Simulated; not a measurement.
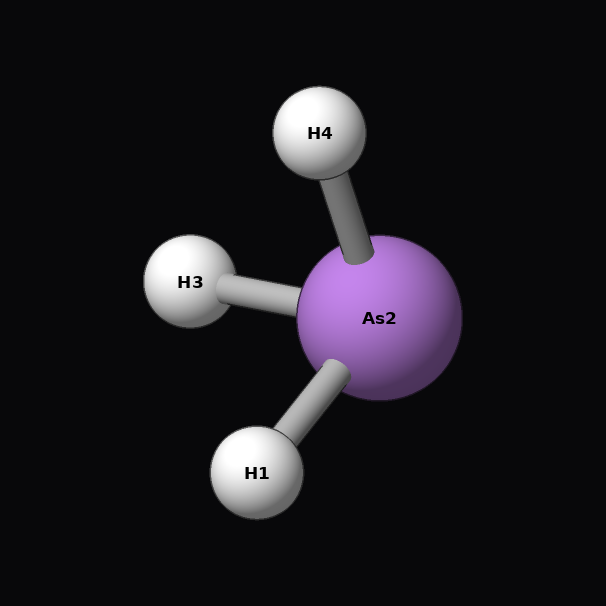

The questions are on Mulliken charges. The geometry was computed by an optimisation with PBE0-D4/def2-TZVP. Method: RKS PBE0-D4/def2-TZVP.

List the Mulliken charges.

```json
{"atom": "H1", "value (e)": "0.07"}
{"atom": "As2", "value (e)": "−0.21"}
{"atom": "H3", "value (e)": "0.07"}
{"atom": "H4", "value (e)": "0.07"}
```

Mulliken values depend strongly on the basis set and can even reverse the polarity of a bond.

Timing: a run of the PBE0-D4/def2-TZVP vibrational analysis behind this (4 atoms in its input) took 5.5 s of wall time on 4 threads of Arm Neoverse V2. The host was shared with other jobs. The program was a development build.
